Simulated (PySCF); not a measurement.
Run report: C₂H₈Si₂, excited-state calculation

System: C₂H₈Si₂.
Method: TDA (PBE)/def2-SVP, RKS (PySCF 2.14.0).

The geometry comes from this level: PBE0-D4/def2-TZVP.

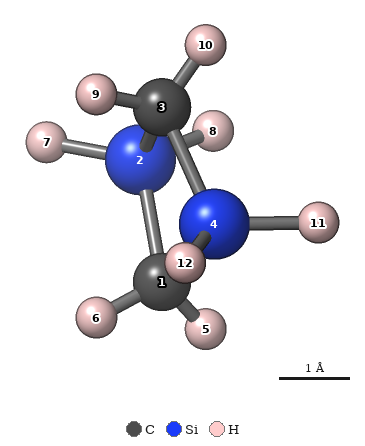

*The input geometry (ball-and-stick view, seen at an oblique angle; atoms are numbered from 1 in the order of the input).*

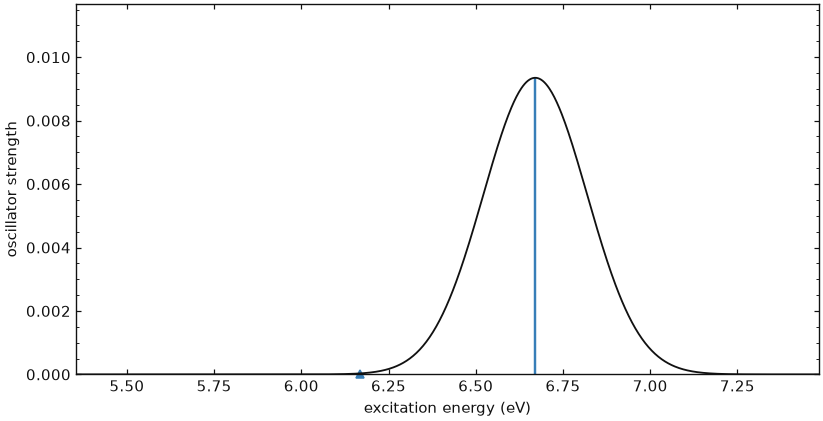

*Computed excitations as sticks (degenerate states added up, dark ones marked on the axis), with a Gaussian envelope of 0.35 eV full width at half maximum, scaled to the tallest.*

Of the 2 states the lowest lies at 6.17 eV (f = 0.000); the strongest line is at 6.67 eV, or 186 nm (f = 0.009).

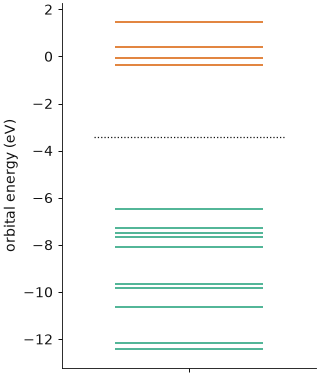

*Orbital energies near the frontier; the dotted line parts filled from empty levels, and levels within 0.02 eV of each other stand side by side.*

Highest filled −6.50 eV, lowest empty −0.35 eV, 6.15 eV apart.

The input that produced these results follows, with the program's output.

**The input (calc.py)**
```python
# C1[SiH2]C[SiH2]1
from pyscf import gto, dft, tdscf

system = gto.M(
    atom='''
C       -0.418400       0.251800      -1.264700
Si       1.244300       0.183900      -0.362600
C        0.380900      -0.003300       1.311500
Si      -1.190600      -0.402400       0.334800
H       -0.539400      -0.330400      -2.176700
H       -0.723800       1.282900      -1.464100
H        2.125500       1.374800      -0.518000
H        2.021600      -1.032900      -0.724300
H        0.297800       0.956800       1.828500
H        0.760300      -0.745200       2.012300
H       -1.444800      -1.867500       0.268600
H       -2.436600       0.276300       0.788600
''',
    spin=0,
    max_memory=1860,
    basis='def2-svp',
    verbose=3,
)

calc0 = dft.RKS(system, xc='pbe')
calc0.grids.level = 4
calc0.conv_tol = 1e-10
calc0.kernel()
if not calc0.converged:
    calc0 = calc0.newton().run(calc0.mo_coeff, calc0.mo_occ)

etot = calc0.e_tot
print('E = %.10f Eh' % etot)

td = tdscf.TDA(calc0)
td.nstates = 2
td.kernel()
td.analyze()
roots = td.e * 27.211386
osc = td.oscillator_strength()
print('state   eV      nm      f')
for i, (w, f) in enumerate(zip(roots, osc), 1):
    print('%3d %9.4f %8.1f %9.5f' % (i, w, 1239.842 / w, f))
```

Run as:
```bash
OMP_NUM_THREADS=1 python calc.py
```

**Log**
```
converged SCF energy = -659.339695975755
E = -659.3396959758 Eh
Excitation energies (eV)
[6.16708566 6.67062906]

** Singlet excitation energies and oscillator strengths **
state   eV      nm      f
  1    6.1671    201.0   0.00000
  2    6.6706    185.9   0.00935
```

**Results in brief**

```json
{"quantity": "outcome", "value": "converged"}
{"quantity": "total energy", "value": "−659.339696 hartree"}
{"quantity": "basis functions", "value": "104"}
{"quantity": "HOMO", "value": "−6.50 eV"}
{"quantity": "LUMO", "value": "−0.35 eV"}
{"quantity": "dipole moment", "value": "0.41 D"}
{"quantity": "lowest excitation", "value": "6.17 eV"}
{"quantity": "hardware", "value": "1 thread of Arm Neoverse V2, 24 GiB of memory available, shared host"}
{"quantity": "wall time", "value": "80 s"}
{"quantity": "peak memory", "value": "0.77 GiB"}
```
